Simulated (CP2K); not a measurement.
# C2H8AlNS (SMILES NCS[CH2][AlH2]): a chain of runs

Aim: a geometry optimisation (GFN2-xTB), then a geometry optimisation (GFN2-xTB), then a geometry optimisation (GFN2-xTB), then a geometry optimisation (GFN2-xTB), then a structure relaxation (GFN2-xTB), then a structure relaxation (GFN2-xTB) of C2H8AlNS. 

The results are computed with CP2K 2026.2.

1 further run of the same task is left out (set aside as unsound or not needed).

**1. The molecule**

The species is C2H8AlNS (13 atoms), meant as a singlet with charge 0. As SMILES, `NCS[CH2][AlH2]`. One bond was lengthened or shortened from a relaxed shape. The run starts from this shape.

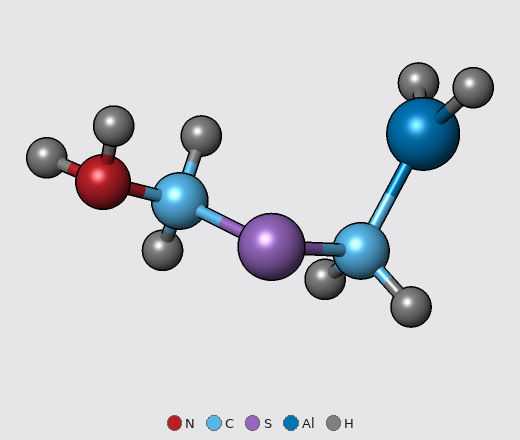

Viewed from a chosen angle; nitrogen red, carbon blue, sulfur purple, aluminium blue, hydrogen grey.

**2. A structure relaxation at GFN2-xTB (held atoms (2, 1), held value 1.4221 angstrom, restraint k 0.5 a.u.) (run 1)**

molecule.xyz

```xyz
13

N     -1.135597     1.976285     1.170688
C     -0.915600     0.860100     0.317400
S     -0.178500    -0.451200     1.311500
C      0.154900    -1.621600    -0.051500
Al     1.786900    -1.260100    -1.034200
H     -0.267097     2.447385     1.448088
H     -1.631097     2.742385     0.569588
H     -1.829000     0.504400    -0.112700
H     -0.229600     1.169200    -0.471900
H      0.156500    -2.654600     0.396500
H     -0.787700    -1.602300    -0.729800
H      1.774000    -0.901500    -2.558600
H      3.122200    -1.243300    -0.240300
```

gas.inp

```
&global
  project gas
  run_type GEO_OPT
  print_level LOW
&end global

&force_eval
  method QS
  &dft
    # Quickstep
    &qs
      method XTB
      eps_default 1.0E-10
      &xtb
        gfn_type TBLITE
        &tblite
          method GFN2
        &end tblite
        check_atomic_charges F
      &end xtb
    &end qs
    # no periodic images
    &poisson
      periodic NONE
      poisson_solver ANALYTIC
    &end poisson
    # SCF settings
    &scf
      scf_guess ATOMIC
      eps_scf 1.0E-06
      max_scf 150
      added_mos 2
      &diagonalization
        algorithm STANDARD
      &end diagonalization
      &mixing
        method DIRECT_P_MIXING
        alpha 0.4
      &end mixing
    &end scf
    # extra output
    &print
      &moments
        periodic F
        reference COM
        max_moment 1
      &end moments
      &mulliken OFF
      &end mulliken
      &hirshfeld OFF
      &end hirshfeld
    &end print
  &end dft
  &subsys
    # vacuum box
    &cell
      abc 17 17.4 16
      periodic NONE
    &end cell
    &topology
      coord_file_name molecule.xyz
      coord_file_format XYZ
      &center_coordinates
      &end center_coordinates
    &end topology
    &colvar
      &distance
        atoms 2 1
      &end distance
    &end colvar
  &end subsys
&end force_eval

# ionic moves
&motion
  &geo_opt
    optimizer LBFGS
    max_iter 100
    max_force 0.001
    rms_force 6.7E-04
  &end geo_opt
  &constraint
    &collective
      colvar 1
      intermolecular T
      target [angstrom] 1.4221
      &restraint
        k 0.5
      &end restraint
    &end collective
  &end constraint
  &print
    &trajectory
      &each
        geo_opt 1
      &end each
    &end trajectory
    &forces ON
      &each
        geo_opt 1
      &end each
    &end forces
    &restart OFF
    &end restart
    &restart_history OFF
    &end restart_history
  &end print
&end motion
```

Run with:

```console
$ OMP_NUM_THREADS=1 cp2k.psmp -i gas.inp -o gas.out
```

Log:

```text
CP2K| version string:                                       CP2K version 2026.2
[...]
 GLOBAL| Method name                                                        CP2K
[...]
 GLOBAL| Run type                                                        GEO_OPT
[...]
                             - Atoms:                                         13
[...]
                             - Spherical basis functions:                     38
[...]
 Number of electrons:                                                         30
[...]
  *** SCF run converged in    18 steps ***
[...]
 ENERGY| Total FORCE_EVAL ( QS ) energy [hartree]            -15.535567540670105
[...]
 OPT| Step number                                                              1
[...]
 OPT| Total energy [hartree]                                      -15.5425533864
[...]
 OPT| Step number                                                             80
[...]
 OPT| Total energy [hartree]                                      -15.5603974184
[...]
 OPT| Step number                                                             81
[...]
 OPT| Total energy [hartree]                                      -15.5603979936
[...]
 ***                    GEOMETRY OPTIMIZATION COMPLETED                      ***
[...]
  *** SCF run converged in     1 steps ***
[...]
  Fermi energy:                                                -0.25454837782290
[...]
 TB_DIPOLE| Moment [Debye]         -0.74671362       0.72474277      -0.26417609
 TB_DIPOLE| Derivative [a.u.]       0.00000000       0.00000000       0.00000000
 ENERGY| Total FORCE_EVAL ( QS ) energy [hartree]            -15.560397993617237
[...]
```

Wall time 3.9 s (1 thread of Intel Xeon 6975P-C (Granite Rapids), shared host); peak memory 0.19 GiB.

Step by step:

| step | energy from the first frame kept (eV) |
| --- | --- |
| 1 | 0.0000 |
| 5 | -0.1048 |
| 9 | -0.1624 |
| 13 | -0.1743 |
| 17 | -0.1969 |
| 21 | -0.2498 |
| 25 | -0.3686 |
| 29 | -0.3977 |
| 33 | -0.4198 |
| 37 | -0.4271 |
| 41 | -0.4397 |
| 45 | -0.4524 |
| 49 | -0.4577 |
| 53 | -0.4621 |
| 57 | -0.4656 |
| 61 | -0.4714 |
| 65 | -0.4765 |
| 69 | -0.4813 |
| 73 | -0.4837 |
| 77 | -0.4851 |
| 81 | -0.4856 |
| 82 | -0.4856 |

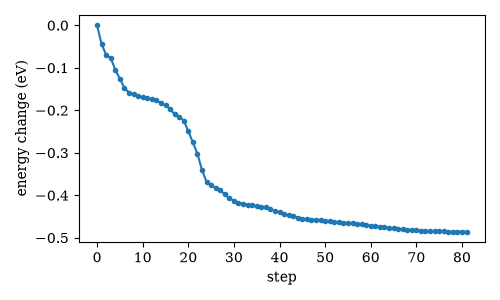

Energy along the run.

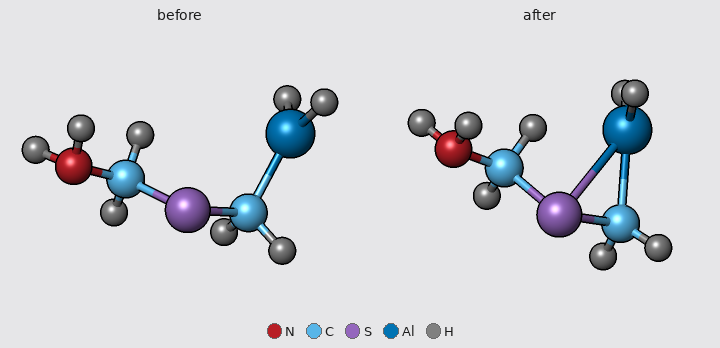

Before and after, at one scale.

After the run. Bond lengths: N1–C2 1.420 Å, C2–S3 1.811 Å, S3–C4 1.846 Å, C4–Al5 2.010 Å, N1–H6 1.013 Å, N1–H7 1.012 Å, C2–H8 1.092 Å, C2–H9 1.142 Å, C4–H10 1.098 Å, C4–H11 1.095 Å, Al5–H12 1.553 Å, Al5–H13 1.549 Å. Some angles: N1–C2–S3 110.2°, C2–S3–C4 98.6°, S3–C4–Al5 89.5°, N1–C2–H8 109.9°, N1–C2–H9 115.0°, S3–C2–H8 109.0°, S3–C2–H9 105.5°, C2–N1–H6 111.8°, C2–N1–H7 112.4°, S3–C4–H10 103.1°.

**3. A structure relaxation at GFN2-xTB (held atoms (2, 1), held value 1.7776 angstrom, restraint k 0.5 a.u.) (run 2)**

Edit molecule.xyz of step 2 so:

```diff
@@ -2,3 +2,3 @@
 
-N     -1.135597     1.976285     1.170688
+N     -1.190592     2.255311     1.383996
 C     -0.915600     0.860100     0.317400
@@ -7,4 +7,4 @@
 Al     1.786900    -1.260100    -1.034200
-H     -0.267097     2.447385     1.448088
-H     -1.631097     2.742385     0.569588
+H     -0.322092     2.726411     1.661396
+H     -1.686092     3.021411     0.782896
 H     -1.829000     0.504400    -0.112700
```

calc.inp

```
&FORCE_EVAL
  METHOD QS
  &DFT
    CHARGE 0
    MULTIPLICITY 1
    &QS
      METHOD XTB
      EPS_DEFAULT 1.0E-10
      &XTB
        GFN_TYPE TBLITE
        &TBLITE
          METHOD GFN2
        &END TBLITE
        CHECK_ATOMIC_CHARGES F
      &END XTB
    &END QS
    &POISSON
      PERIODIC NONE
      POISSON_SOLVER ANALYTIC
    &END POISSON
    &SCF
      SCF_GUESS ATOMIC
      EPS_SCF 1.0E-06
      MAX_SCF 150
      ADDED_MOS 2
      &DIAGONALIZATION
        ALGORITHM STANDARD
      &END DIAGONALIZATION
      &MIXING
        METHOD DIRECT_P_MIXING
        ALPHA 0.4
      &END MIXING
    &END SCF
    &PRINT
      &MOMENTS
        PERIODIC F
        REFERENCE COM
        MAX_MOMENT 1
      &END MOMENTS
      &MULLIKEN OFF
      &END MULLIKEN
      &HIRSHFELD OFF
      &END HIRSHFELD
    &END PRINT
  &END DFT
  &SUBSYS
    &CELL
      ABC [angstrom] 17 17.7 16.2
      PERIODIC NONE
    &END CELL
    &TOPOLOGY
      COORD_FILE_NAME molecule.xyz
      COORD_FILE_FORMAT XYZ
      &CENTER_COORDINATES
      &END CENTER_COORDINATES
    &END TOPOLOGY
    &COLVAR
      &DISTANCE
        ATOMS 2 1
      &END DISTANCE
    &END COLVAR
  &END SUBSYS
&END FORCE_EVAL

&MOTION
  &GEO_OPT
    OPTIMIZER LBFGS
    MAX_ITER 100
    MAX_FORCE 0.001
    RMS_FORCE 6.7E-04
  &END GEO_OPT
  &CONSTRAINT
    &COLLECTIVE
      COLVAR 1
      INTERMOLECULAR T
      TARGET [angstrom] 1.7776
      &RESTRAINT
        K 0.5
      &END RESTRAINT
    &END COLLECTIVE
  &END CONSTRAINT
  &PRINT
    &TRAJECTORY
      &EACH
        GEO_OPT 1
      &END EACH
    &END TRAJECTORY
    &FORCES ON
      &EACH
        GEO_OPT 1
      &END EACH
    &END FORCES
    &RESTART OFF
    &END RESTART
    &RESTART_HISTORY OFF
    &END RESTART_HISTORY
  &END PRINT
&END MOTION

&GLOBAL
  PROJECT_NAME calc
  RUN_TYPE GEO_OPT
  PRINT_LEVEL LOW
&END GLOBAL
```

Run with:

```console
$ OMP_NUM_THREADS=1 cp2k.psmp -i calc.inp -o calc.out
```

Log:

```text
CP2K| version string:                                       CP2K version 2026.2
 CP2K| Input file name                                                  calc.inp

[... 176 lines left out ...]
  Non-self consistent dispersion energy:                        0.00001334508658
[... 652 lines left out ...]
  Total energy:                                               -15.51718283888501
[... 677 lines left out ...]
  Step     Update method      Time    Convergence         Total energy    Change
[... 650 lines left out ...]
  Total energy (extrapolated to T->0):                        -15.53016826305691
[... 638 lines left out ...]
 write_final_structure: Done!
[... 27 lines left out ...]
 -------------------------------------------------------------------------------
```

Run time: 4.5 s. Hardware: 1 thread of Intel Xeon 6975P-C (Granite Rapids), shared host; peak memory 0.19 GiB.

No converged result was reached.

**4. A geometry optimisation at GFN2-xTB (held atoms (2, 1), held value 2.1332 angstrom, restraint k 0.5 a.u.) (run 3)**

Edit molecule.xyz of step 3 so:

```diff
@@ -2,3 +2,3 @@
 
-N     -1.190592     2.255311     1.383996
+N     -1.245603     2.534417     1.597363
 C     -0.915600     0.860100     0.317400
@@ -7,4 +7,4 @@
 Al     1.786900    -1.260100    -1.034200
-H     -0.322092     2.726411     1.661396
-H     -1.686092     3.021411     0.782896
+H     -0.377103     3.005517     1.874763
+H     -1.741103     3.300517     0.996263
 H     -1.829000     0.504400    -0.112700
```

qs.inp

```
&GLOBAL
  PROJECT qs
  RUN_TYPE GEO_OPT
  PRINT_LEVEL LOW
&END GLOBAL

! ionic moves
&MOTION
  &GEO_OPT
    OPTIMIZER LBFGS
    MAX_ITER 100
    MAX_FORCE 0.001
    RMS_FORCE 6.7E-04
  &END GEO_OPT
  &CONSTRAINT
    &COLLECTIVE
      COLVAR 1
      INTERMOLECULAR T
      TARGET [angstrom] 2.1332
      &RESTRAINT
        K 0.5
      &END RESTRAINT
    &END COLLECTIVE
  &END CONSTRAINT
  ! extra output
  &PRINT
    &TRAJECTORY
      &EACH
        GEO_OPT 1
      &END EACH
    &END TRAJECTORY
    &FORCES ON
      &EACH
        GEO_OPT 1
      &END EACH
    &END FORCES
    &RESTART OFF
    &END RESTART
    &RESTART_HISTORY OFF
    &END RESTART_HISTORY
  &END PRINT
&END MOTION

&FORCE_EVAL
  METHOD QUICKSTEP
  &DFT
    &QS
      METHOD XTB
      EPS_DEFAULT 1.0E-10
      &XTB
        GFN_TYPE TBLITE
        &TBLITE
          METHOD GFN2
        &END TBLITE
        CHECK_ATOMIC_CHARGES F
      &END XTB
    &END QS
    &POISSON
      PERIODIC NONE
      POISSON_SOLVER ANALYTIC
    &END POISSON
    &SCF
      SCF_GUESS ATOMIC
      EPS_SCF 1.0E-06
      MAX_SCF 150
      ADDED_MOS 2
      &DIAGONALIZATION
        ALGORITHM STANDARD
      &END DIAGONALIZATION
      &MIXING
        METHOD DIRECT_P_MIXING
        ALPHA 0.4
      &END MIXING
    &END SCF
    &PRINT
      &MOMENTS
        PERIODIC F
        REFERENCE COM
        MAX_MOMENT 1
      &END MOMENTS
      &MULLIKEN OFF
      &END MULLIKEN
      &HIRSHFELD OFF
      &END HIRSHFELD
    &END PRINT
  &END DFT
  &SUBSYS
    ! vacuum box
    &CELL
      ABC 17 18 16.4
      PERIODIC NONE
    &END CELL
    &TOPOLOGY
      COORD_FILE_NAME molecule.xyz
      COORD_FILE_FORMAT XYZ
      &CENTER_COORDINATES
      &END CENTER_COORDINATES
    &END TOPOLOGY
    &COLVAR
      &DISTANCE
        ATOMS 2 1
      &END DISTANCE
    &END COLVAR
  &END SUBSYS
&END FORCE_EVAL
```

Run with:

```console
$ OMP_NUM_THREADS=1 cp2k.psmp -i qs.inp -o qs.out
```

Log:

```text
CP2K| version string:                                       CP2K version 2026.2
 CP2K| Input file name                                                    qs.inp

[... 174 lines left out ...]
  Core Hamiltonian energy:                                    -15.66060596523585
[... 637 lines left out ...]
 OPT| Maximum step size is converged                                          NO
[... 664 lines left out ...]
 TB_DIPOLE| Derivative [a.u.]       0.00000000       0.00000000       0.00000000
[... 654 lines left out ...]
 OPT| Maximum gradient is converged                                           NO
[... 653 lines left out ...]
 write_final_structure: Done!
[... 27 lines left out ...]
 -------------------------------------------------------------------------------
```

Wall time 4.5 s (1 thread of Intel Xeon 6975P-C (Granite Rapids), shared host); peak memory 0.19 GiB.

The run stopped without converging.

(Part 1 of 2 ends here.)
